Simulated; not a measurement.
# Run report: BSiH₇O, molecular dynamics (part 1 of 3)

The run: molecular dynamics of BSiH₇O. Method and program: RKS PBE-D4/def2-SVP.

It belongs to a series of runs on one base structure; here: dynamics from the highest image of the converged band. Figures and captions count atoms from 1; the log counts them from 0 in places.

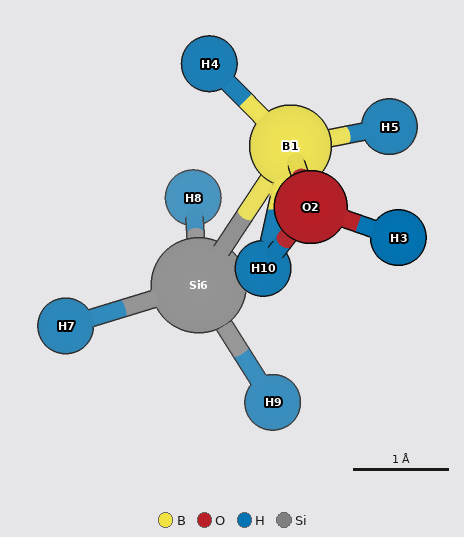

Figure 1. The input geometry (ball-and-stick view, seen at a tilt; atoms are numbered from 1 in the order of the input). Bond lengths as drawn: B–H 1.22 to 1.41 Å, B–O 1.60 Å, B–Si 2.17 Å, H–O 0.98 to 1.26 Å and H–Si 1.50 to 1.51 Å.

Input file:
```yaml
crystal:
  periodic: [false, false, false]
  atoms:
    - { symbol: B, position_ang: [0.16479, 0.230208, 0.338051] }
    - { symbol: O, position_ang: [-0.184498, -0.57103, 1.679701] }
    - { symbol: H, position_ang: [-1.126773, -0.822539, 1.622774] }
    - { symbol: H, position_ang: [1.342964, 0.110976, 0.060378] }
    - { symbol: H, position_ang: [-0.676942, 0.109468, -0.536644] }
    - { symbol: Si, position_ang: [0.064382, 2.357169, 0.753899] }
    - { symbol: H, position_ang: [1.063259, 2.934043, 1.723364] }
    - { symbol: H, position_ang: [0.458698, 2.75256, -0.643255] }
    - { symbol: H, position_ang: [-1.283162, 2.966141, 1.056914] }
    - { symbol: H, position_ang: [-0.210418, 0.687707, 1.617515] }
basis:
  gaussian: { orbitals: def2-SVP }
hamiltonian:
  xc: pbe
  dispersion: d4
md:
  timestep: 0.5
  n_steps: 200
  ensemble: nve
  temperature: 300.0
  initial_velocities: maxwell_boltzmann
  seed: 7079
```

Launch command:
```bash
dft run input.yaml --threads 1 --pin off --max-ram 2048MiB --backend cpu --events-out ev --progress --plain --runs-dir out
```

Log:
```
Engine: dft, x86_64-unknown-linux-gnu
Functional definition: PBE
  parameter kappa = 0.804
  parameter beta = 0.06672455060314922
  exchange = pbe_x(kappa = kappa, mu = beta*pi^2/3)
  correlation = pbe_c(beta = beta)
899 factors; their error is unknown
mean field evaluation 1: about -10696.3679 eV, gradient 4.4e1 eV
mean field evaluation 2: about -10684.1566 eV, gradient 9.0e1 eV
mean field evaluation 4: about -10700.9153 eV, gradient 4.8e0 eV
mean field evaluation 8: about -10700.9943 eV, gradient 5.7e-2 eV
mean field evaluation 16: about -10700.9443 eV, gradient 2.2e-5 eV
mean field -10700.94434017 eV, -393.2524511405 hartree, gradient 2.2e-5 eV, S^2 0.000000; 0 other end points of the search recorded, 0 dependent functions left out
the calculation of the forces begins
reference -10700.94437410 eV, -393.2524523875 hartree; 17, 17 occupied and 64, 64 virtual orbitals, 899 factors
md step     0: t =     0.00 fs  T =   300.0 K  F+E_penalty+E_count = -10701.08998577 eV  E_kin = 0.310224 eV  conserved = -10700.77976177 eV  (25 SCF iters)
these checks for a lower state are left out or cut short: starts, cluster_reference, orbital_swaps, neighbouring_geometries, increment
899 factors; their error is unknown
mean field -10700.93932460 eV, -393.2522668219 hartree, gradient 1.4e-5 eV, S^2 0.000000; 0 other end points of the search recorded, 0 dependent functions left out
the calculation of the forces begins
reference -10700.93935856 eV, -393.2522680699 hartree; 17, 17 occupied and 64, 64 virtual orbitals, 899 factors
md step     1: t =     0.50 fs  T =   295.1 K  F+E_penalty+E_count = -10701.08486527 eV  E_kin = 0.305194 eV  conserved = -10700.77967119 eV  (30 SCF iters, 3 dispersion substeps)
[... from here on the SCF iterations and repeated set-up lines of each step are left out, up to the last step ...]
md step     2: t =     1.00 fs  T =   281.5 K  F+E_penalty+E_count = -10701.07062251 eV  E_kin = 0.291132 eV  conserved = -10700.77949094 eV  (29 SCF iters, 3 dispersion substeps)
md step     3: t =     1.50 fs  T =   261.8 K  F+E_penalty+E_count = -10701.04998359 eV  E_kin = 0.270713 eV  conserved = -10700.77927078 eV  (30 SCF iters, 3 dispersion substeps)
md step     4: t =     2.00 fs  T =   239.1 K  F+E_penalty+E_count = -10701.02634955 eV  E_kin = 0.247293 eV  conserved = -10700.77905611 eV  (29 SCF iters, 3 dispersion substeps)
md step     5: t =     2.50 fs  T =   216.8 K  F+E_penalty+E_count = -10701.00308749 eV  E_kin = 0.224210 eV  conserved = -10700.77887777 eV  (29 SCF iters, 3 dispersion substeps)
md step     6: t =     3.00 fs  T =   197.6 K  F+E_penalty+E_count = -10700.98303340 eV  E_kin = 0.204283 eV  conserved = -10700.77875000 eV  (30 SCF iters, 3 dispersion substeps)
md step     7: t =     3.50 fs  T =   183.3 K  F+E_penalty+E_count = -10700.96824821 eV  E_kin = 0.189574 eV  conserved = -10700.77867438 eV  (30 SCF iters, 3 dispersion substeps)
md step     8: t =     4.00 fs  T =   175.3 K  F+E_penalty+E_count = -10700.95996974 eV  E_kin = 0.181322 eV  conserved = -10700.77864752 eV  (29 SCF iters, 3 dispersion substeps)
md step     9: t =     4.50 fs  T =   174.1 K  F+E_penalty+E_count = -10700.95865429 eV  E_kin = 0.179988 eV  conserved = -10700.77866636 eV  (29 SCF iters, 3 dispersion substeps)
md step    10: t =     5.00 fs  T =   179.2 K  F+E_penalty+E_count = -10700.96402500 eV  E_kin = 0.185296 eV  conserved = -10700.77872937 eV  (29 SCF iters, 3 dispersion substeps)
md step    11: t =     5.50 fs  T =   189.8 K  F+E_penalty+E_count = -10700.97510404 eV  E_kin = 0.196270 eV  conserved = -10700.77883448 eV  (29 SCF iters, 3 dispersion substeps)
md step    12: t =     6.00 fs  T =   204.3 K  F+E_penalty+E_count = -10700.99026477 eV  E_kin = 0.211291 eV  conserved = -10700.77897370 eV  (27 SCF iters, 3 dispersion substeps)
md step    13: t =     6.50 fs  T =   220.7 K  F+E_penalty+E_count = -10701.00737773 eV  E_kin = 0.228249 eV  conserved = -10700.77912922 eV  (29 SCF iters, 3 dispersion substeps)
md step    14: t =     7.00 fs  T =   236.8 K  F+E_penalty+E_count = -10701.02411718 eV  E_kin = 0.244847 eV  conserved = -10700.77927041 eV  (30 SCF iters, 3 dispersion substeps)
md step    15: t =     7.50 fs  T =   250.6 K  F+E_penalty+E_count = -10701.03845963 eV  E_kin = 0.259103 eV  conserved = -10700.77935635 eV  (29 SCF iters, 3 dispersion substeps)
md step    16: t =     8.00 fs  T =   261.1 K  F+E_penalty+E_count = -10701.04932406 eV  E_kin = 0.269978 eV  conserved = -10700.77934652 eV  (29 SCF iters, 3 dispersion substeps)
md step    17: t =     8.50 fs  T =   268.8 K  F+E_penalty+E_count = -10701.05718645 eV  E_kin = 0.277969 eV  conserved = -10700.77921766 eV  (26 SCF iters, 3 dispersion substeps)
md step    18: t =     9.00 fs  T =   276.0 K  F+E_penalty+E_count = -10701.06439469 eV  E_kin = 0.285407 eV  conserved = -10700.77898734 eV  (27 SCF iters, 3 dispersion substeps)
md step    19: t =     9.50 fs  T =   286.4 K  F+E_penalty+E_count = -10701.07486660 eV  E_kin = 0.296144 eV  conserved = -10700.77872219 eV  (27 SCF iters, 3 dispersion substeps)
md step    20: t =    10.00 fs  T =   304.1 K  F+E_penalty+E_count = -10701.09303498 eV  E_kin = 0.314508 eV  conserved = -10700.77852660 eV  (27 SCF iters, 3 dispersion substeps)
md step    21: t =    10.50 fs  T =   332.4 K  F+E_penalty+E_count = -10701.12225269 eV  E_kin = 0.343752 eV  conserved = -10700.77850113 eV  (27 SCF iters, 3 dispersion substeps)
md step    22: t =    11.00 fs  T =   371.9 K  F+E_penalty+E_count = -10701.16328062 eV  E_kin = 0.384588 eV  conserved = -10700.77869272 eV  (27 SCF iters, 3 dispersion substeps)
md step    23: t =    11.50 fs  T =   420.2 K  F+E_penalty+E_count = -10701.21359914 eV  E_kin = 0.434534 eV  conserved = -10700.77906505 eV  (27 SCF iters, 3 dispersion substeps)
md step    24: t =    12.00 fs  T =   472.4 K  F+E_penalty+E_count = -10701.26796654 eV  E_kin = 0.488456 eV  conserved = -10700.77951090 eV  (27 SCF iters, 3 dispersion substeps)
md step    25: t =    12.50 fs  T =   522.3 K  F+E_penalty+E_count = -10701.32004446 eV  E_kin = 0.540149 eV  conserved = -10700.77989500 eV  (27 SCF iters, 3 dispersion substeps)
md step    26: t =    13.00 fs  T =   565.1 K  F+E_penalty+E_count = -10701.36444569 eV  E_kin = 0.584341 eV  conserved = -10700.78010438 eV  (27 SCF iters, 3 dispersion substeps)
md step    27: t =    13.50 fs  T =   598.0 K  F+E_penalty+E_count = -10701.39845403 eV  E_kin = 0.618373 eV  conserved = -10700.78008095 eV  (27 SCF iters, 3 dispersion substeps)
md step    28: t =    14.00 fs  T =   621.8 K  F+E_penalty+E_count = -10701.42287976 eV  E_kin = 0.643040 eV  conserved = -10700.77983983 eV  (27 SCF iters, 3 dispersion substeps)
md step    29: t =    14.50 fs  T =   640.5 K  F+E_penalty+E_count = -10701.44178676 eV  E_kin = 0.662317 eV  conserved = -10700.77946926 eV  (27 SCF iters, 3 dispersion substeps)
md step    30: t =    15.00 fs  T =   659.5 K  F+E_penalty+E_count = -10701.46111736 eV  E_kin = 0.682011 eV  conserved = -10700.77910614 eV  (27 SCF iters, 3 dispersion substeps)
md step    31: t =    15.50 fs  T =   684.4 K  F+E_penalty+E_count = -10701.48659664 eV  E_kin = 0.707706 eV  conserved = -10700.77889065 eV  (27 SCF iters, 3 dispersion substeps)
md step    32: t =    16.00 fs  T =   718.3 K  F+E_penalty+E_count = -10701.52163947 eV  E_kin = 0.742735 eV  conserved = -10700.77890436 eV  (27 SCF iters, 3 dispersion substeps)
md step    33: t =    16.50 fs  T =   761.1 K  F+E_penalty+E_count = -10701.56613107 eV  E_kin = 0.786995 eV  conserved = -10700.77913562 eV  (27 SCF iters, 3 dispersion substeps)
md step    34: t =    17.00 fs  T =   809.5 K  F+E_penalty+E_count = -10701.61660113 eV  E_kin = 0.837110 eV  conserved = -10700.77949100 eV  (27 SCF iters, 3 dispersion substeps)
md step    35: t =    17.50 fs  T =   858.5 K  F+E_penalty+E_count = -10701.66763519 eV  E_kin = 0.887792 eV  conserved = -10700.77984337 eV  (27 SCF iters, 3 dispersion substeps)
md step    36: t =    18.00 fs  T =   902.9 K  F+E_penalty+E_count = -10701.71378953 eV  E_kin = 0.933697 eV  conserved = -10700.78009278 eV  (27 SCF iters, 3 dispersion substeps)
md step    37: t =    18.50 fs  T =   938.9 K  F+E_penalty+E_count = -10701.75113481 eV  E_kin = 0.970936 eV  conserved = -10700.78019919 eV  (25 SCF iters, 3 dispersion substeps)
md step    38: t =    19.00 fs  T =   964.9 K  F+E_penalty+E_count = -10701.77791735 eV  E_kin = 0.997737 eV  conserved = -10700.78018082 eV  (27 SCF iters, 3 dispersion substeps)
md step    39: t =    19.50 fs  T =   980.8 K  F+E_penalty+E_count = -10701.79433763 eV  E_kin = 1.014249 eV  conserved = -10700.78008892 eV  (27 SCF iters, 3 dispersion substeps)
md step    40: t =    20.00 fs  T =   988.2 K  F+E_penalty+E_count = -10701.80180999 eV  E_kin = 1.021833 eV  conserved = -10700.77997716 eV  (27 SCF iters, 3 dispersion substeps)
md step    41: t =    20.50 fs  T =   988.6 K  F+E_penalty+E_count = -10701.80214443 eV  E_kin = 1.022266 eV  conserved = -10700.77987810 eV  (27 SCF iters, 3 dispersion substeps)
md step    42: t =    21.00 fs  T =   983.6 K  F+E_penalty+E_count = -10701.79695073 eV  E_kin = 1.017153 eV  conserved = -10700.77979811 eV  (27 SCF iters, 3 dispersion substeps)
md step    43: t =    21.50 fs  T =   974.6 K  F+E_penalty+E_count = -10701.78749486 eV  E_kin = 1.007781 eV  conserved = -10700.77971411 eV  (27 SCF iters, 3 dispersion substeps)
md step    44: t =    22.00 fs  T =   962.8 K  F+E_penalty+E_count = -10701.77522978 eV  E_kin = 0.995638 eV  conserved = -10700.77959177 eV  (27 SCF iters, 3 dispersion substeps)
md step    45: t =    22.50 fs  T =   950.6 K  F+E_penalty+E_count = -10701.76237147 eV  E_kin = 0.982962 eV  conserved = -10700.77940969 eV  (27 SCF iters, 3 dispersion substeps)
md step    46: t =    23.00 fs  T =   940.8 K  F+E_penalty+E_count = -10701.75203614 eV  E_kin = 0.972865 eV  conserved = -10700.77917107 eV  (27 SCF iters, 3 dispersion substeps)
md step    47: t =    23.50 fs  T =   937.2 K  F+E_penalty+E_count = -10701.74808171 eV  E_kin = 0.969165 eV  conserved = -10700.77891679 eV  (27 SCF iters, 3 dispersion substeps)
md step    48: t =    24.00 fs  T =   943.6 K  F+E_penalty+E_count = -10701.75447775 eV  E_kin = 0.975760 eV  conserved = -10700.77871745 eV  (27 SCF iters, 3 dispersion substeps)
md step    49: t =    24.50 fs  T =   962.7 K  F+E_penalty+E_count = -10701.77420754 eV  E_kin = 0.995556 eV  conserved = -10700.77865197 eV  (27 SCF iters, 3 dispersion substeps)
md step    50: t =    25.00 fs  T =   995.4 K  F+E_penalty+E_count = -10701.80808000 eV  E_kin = 1.029314 eV  conserved = -10700.77876608 eV  (27 SCF iters, 3 dispersion substeps)
md step    51: t =    25.50 fs  T =  1039.6 K  F+E_penalty+E_count = -10701.85405836 eV  E_kin = 1.075016 eV  conserved = -10700.77904206 eV  (27 SCF iters, 3 dispersion substeps)
md step    52: t =    26.00 fs  T =  1091.0 K  F+E_penalty+E_count = -10701.90754864 eV  E_kin = 1.128146 eV  conserved = -10700.77940231 eV  (27 SCF iters, 3 dispersion substeps)
md step    53: t =    26.50 fs  T =  1143.9 K  F+E_penalty+E_count = -10701.96260684 eV  E_kin = 1.182865 eV  conserved = -10700.77974174 eV  (27 SCF iters, 3 dispersion substeps)
md step    54: t =    27.00 fs  T =  1192.9 K  F+E_penalty+E_count = -10702.01355570 eV  E_kin = 1.233582 eV  conserved = -10700.77997389 eV  (27 SCF iters, 3 dispersion substeps)
md step    55: t =    27.50 fs  T =  1234.2 K  F+E_penalty+E_count = -10702.05633734 eV  E_kin = 1.276278 eV  conserved = -10700.78005948 eV  (27 SCF iters, 3 dispersion substeps)
md step    56: t =    28.00 fs  T =  1266.0 K  F+E_penalty+E_count = -10702.08916634 eV  E_kin = 1.309158 eV  conserved = -10700.78000862 eV  (25 SCF iters, 3 dispersion substeps)
md step    57: t =    28.50 fs  T =  1288.7 K  F+E_penalty+E_count = -10702.11243394 eV  E_kin = 1.332572 eV  conserved = -10700.77986216 eV  (27 SCF iters, 3 dispersion substeps)
md step    58: t =    29.00 fs  T =  1304.0 K  F+E_penalty+E_count = -10702.12811212 eV  E_kin = 1.348441 eV  conserved = -10700.77967097 eV  (27 SCF iters, 3 dispersion substeps)
md step    59: t =    29.50 fs  T =  1314.7 K  F+E_penalty+E_count = -10702.13898126 eV  E_kin = 1.359500 eV  conserved = -10700.77948149 eV  (27 SCF iters, 3 dispersion substeps)
md step    60: t =    30.00 fs  T =  1323.5 K  F+E_penalty+E_count = -10702.14792117 eV  E_kin = 1.368597 eV  conserved = -10700.77932459 eV  (27 SCF iters, 3 dispersion substeps)
md step    61: t =    30.50 fs  T =  1332.8 K  F+E_penalty+E_count = -10702.15739506 eV  E_kin = 1.378176 eV  conserved = -10700.77921920 eV  (27 SCF iters, 3 dispersion substeps)
md step    62: t =    31.00 fs  T =  1344.1 K  F+E_penalty+E_count = -10702.16912981 eV  E_kin = 1.389957 eV  conserved = -10700.77917261 eV  (27 SCF iters, 3 dispersion substeps)
md step    63: t =    31.50 fs  T =  1358.5 K  F+E_penalty+E_count = -10702.18397689 eV  E_kin = 1.404795 eV  conserved = -10700.77918206 eV  (27 SCF iters, 3 dispersion substeps)
md step    64: t =    32.00 fs  T =  1375.8 K  F+E_penalty+E_count = -10702.20192114 eV  E_kin = 1.422682 eV  conserved = -10700.77923873 eV  (26 SCF iters, 3 dispersion substeps)
md step    65: t =    32.50 fs  T =  1395.3 K  F+E_penalty+E_count = -10702.22219232 eV  E_kin = 1.442861 eV  conserved = -10700.77933159 eV  (27 SCF iters, 3 dispersion substeps)
md step    66: t =    33.00 fs  T =  1415.7 K  F+E_penalty+E_count = -10702.24342905 eV  E_kin = 1.463982 eV  conserved = -10700.77944707 eV  (27 SCF iters, 3 dispersion substeps)
md step    67: t =    33.50 fs  T =  1435.4 K  F+E_penalty+E_count = -10702.26387028 eV  E_kin = 1.484297 eV  conserved = -10700.77957318 eV  (27 SCF iters, 3 dispersion substeps)
md step    68: t =    34.00 fs  T =  1452.4 K  F+E_penalty+E_count = -10702.28155834 eV  E_kin = 1.501863 eV  conserved = -10700.77969552 eV  (27 SCF iters, 3 dispersion substeps)
md step    69: t =    34.50 fs  T =  1464.9 K  F+E_penalty+E_count = -10702.29458890 eV  E_kin = 1.514796 eV  conserved = -10700.77979327 eV  (27 SCF iters, 3 dispersion substeps)
md step    70: t =    35.00 fs  T =  1471.5 K  F+E_penalty+E_count = -10702.30144573 eV  E_kin = 1.521604 eV  conserved = -10700.77984150 eV  (26 SCF iters, 3 dispersion substeps)
md step    71: t =    35.50 fs  T =  1471.4 K  F+E_penalty+E_count = -10702.30140748 eV  E_kin = 1.521594 eV  conserved = -10700.77981381 eV  (27 SCF iters, 3 dispersion substeps)
md step    72: t =    36.00 fs  T =  1465.3 K  F+E_penalty+E_count = -10702.29495272 eV  E_kin = 1.515258 eV  conserved = -10700.77969480 eV  (27 SCF iters, 3 dispersion substeps)
md step    73: t =    36.50 fs  T =  1454.9 K  F+E_penalty+E_count = -10702.28398791 eV  E_kin = 1.504497 eV  conserved = -10700.77949133 eV  (27 SCF iters, 3 dispersion substeps)
md step    74: t =    37.00 fs  T =  1443.3 K  F+E_penalty+E_count = -10702.27170871 eV  E_kin = 1.492466 eV  conserved = -10700.77924300 eV  (27 SCF iters, 3 dispersion substeps)
md step    75: t =    37.50 fs  T =  1434.1 K  F+E_penalty+E_count = -10702.26197222 eV  E_kin = 1.482957 eV  conserved = -10700.77901562 eV  (24 SCF iters, 3 dispersion substeps)
md step    76: t =    38.00 fs  T =  1430.6 K  F+E_penalty+E_count = -10702.25827879 eV  E_kin = 1.479399 eV  conserved = -10700.77887980 eV  (27 SCF iters, 3 dispersion substeps)
md step    77: t =    38.50 fs  T =  1434.9 K  F+E_penalty+E_count = -10702.26270011 eV  E_kin = 1.483823 eV  conserved = -10700.77887761 eV  (27 SCF iters, 3 dispersion substeps)
md step    78: t =    39.00 fs  T =  1446.9 K  F+E_penalty+E_count = -10702.27522415 eV  E_kin = 1.496218 eV  conserved = -10700.77900573 eV  (27 SCF iters, 3 dispersion substeps)
md step    79: t =    39.50 fs  T =  1464.7 K  F+E_penalty+E_count = -10702.29381159 eV  E_kin = 1.514597 eV  conserved = -10700.77921498 eV  (27 SCF iters, 3 dispersion substeps)
md step    80: t =    40.00 fs  T =  1485.1 K  F+E_penalty+E_count = -10702.31512219 eV  E_kin = 1.535683 eV  conserved = -10700.77943941 eV  (27 SCF iters, 3 dispersion substeps)
md step    81: t =    40.50 fs  T =  1504.6 K  F+E_penalty+E_count = -10702.33551024 eV  E_kin = 1.555883 eV  conserved = -10700.77962739 eV  (27 SCF iters, 3 dispersion substeps)
md step    82: t =    41.00 fs  T =  1520.3 K  F+E_penalty+E_count = -10702.35183309 eV  E_kin = 1.572076 eV  conserved = -10700.77975738 eV  (27 SCF iters, 3 dispersion substeps)
md step    83: t =    41.50 fs  T =  1529.9 K  F+E_penalty+E_count = -10702.36182434 eV  E_kin = 1.581991 eV  conserved = -10700.77983353 eV  (27 SCF iters, 3 dispersion substeps)
md step    84: t =    42.00 fs  T =  1532.0 K  F+E_penalty+E_count = -10702.36407916 eV  E_kin = 1.584209 eV  conserved = -10700.77987021 eV  (27 SCF iters, 3 dispersion substeps)
md step    85: t =    42.50 fs  T =  1526.0 K  F+E_penalty+E_count = -10702.35787758 eV  E_kin = 1.578002 eV  conserved = -10700.77987536 eV  (27 SCF iters, 3 dispersion substeps)
md step    86: t =    43.00 fs  T =  1511.7 K  F+E_penalty+E_count = -10702.34307641 eV  E_kin = 1.563232 eV  conserved = -10700.77984445 eV  (27 SCF iters, 3 dispersion substeps)
md step    87: t =    43.50 fs  T =  1489.6 K  F+E_penalty+E_count = -10702.32016939 eV  E_kin = 1.540403 eV  conserved = -10700.77976673 eV  (27 SCF iters, 3 dispersion substeps)
md step    88: t =    44.00 fs  T =  1461.0 K  F+E_penalty+E_count = -10702.29045230 eV  E_kin = 1.510821 eV  conserved = -10700.77963108 eV  (26 SCF iters, 3 dispersion substeps)
md step    89: t =    44.50 fs  T =  1428.0 K  F+E_penalty+E_count = -10702.25615582 eV  E_kin = 1.476715 eV  conserved = -10700.77944041 eV  (27 SCF iters, 3 dispersion substeps)
md step    90: t =    45.00 fs  T =  1393.7 K  F+E_penalty+E_count = -10702.22037083 eV  E_kin = 1.441153 eV  conserved = -10700.77921799 eV  (27 SCF iters, 3 dispersion substeps)
md step    91: t =    45.50 fs  T =  1361.3 K  F+E_penalty+E_count = -10702.18667414 eV  E_kin = 1.407670 eV  conserved = -10700.77900451 eV  (27 SCF iters, 3 dispersion substeps)
md step    92: t =    46.00 fs  T =  1334.2 K  F+E_penalty+E_count = -10702.15849000 eV  E_kin = 1.379643 eV  conserved = -10700.77884692 eV  (26 SCF iters, 3 dispersion substeps)
md step    93: t =    46.50 fs  T =  1314.8 K  F+E_penalty+E_count = -10702.13835790 eV  E_kin = 1.359574 eV  conserved = -10700.77878405 eV  (24 SCF iters, 3 dispersion substeps)
md step    94: t =    47.00 fs  T =  1304.1 K  F+E_penalty+E_count = -10702.12734836 eV  E_kin = 1.348520 eV  conserved = -10700.77882880 eV  (27 SCF iters, 3 dispersion substeps)
md step    95: t =    47.50 fs  T =  1301.5 K  F+E_penalty+E_count = -10702.12485795 eV  E_kin = 1.345893 eV  conserved = -10700.77896508 eV  (26 SCF iters, 3 dispersion substeps)
md step    96: t =    48.00 fs  T =  1305.2 K  F+E_penalty+E_count = -10702.12886033 eV  E_kin = 1.349709 eV  conserved = -10700.77915138 eV  (27 SCF iters, 3 dispersion substeps)
md step    97: t =    48.50 fs  T =  1312.5 K  F+E_penalty+E_count = -10702.13654021 eV  E_kin = 1.357204 eV  conserved = -10700.77933626 eV  (27 SCF iters, 3 dispersion substeps)
md step    98: t =    49.00 fs  T =  1320.6 K  F+E_penalty+E_count = -10702.14510095 eV  E_kin = 1.365630 eV  conserved = -10700.77947075 eV  (27 SCF iters, 3 dispersion substeps)
md step    99: t =    49.50 fs  T =  1327.8 K  F+E_penalty+E_count = -10702.15252448 eV  E_kin = 1.373002 eV  conserved = -10700.77952230 eV  (27 SCF iters, 3 dispersion substeps)
md step   100: t =    50.00 fs  T =  1333.2 K  F+E_penalty+E_count = -10702.15808141 eV  E_kin = 1.378600 eV  conserved = -10700.77948123 eV  (27 SCF iters, 3 dispersion substeps)
md step   101: t =    50.50 fs  T =  1337.5 K  F+E_penalty+E_count = -10702.16246691 eV  E_kin = 1.383102 eV  conserved = -10700.77936518 eV  (27 SCF iters, 3 dispersion substeps)
```

The PBE-D4/def2-SVP dynamics run behind this (10 atoms in its input) took 3.2 min of wall time on one thread of Intel Xeon 6975P-C (Granite Rapids), with a peak memory of 0.17 GiB. The host was shared with other jobs. The program was a development build.
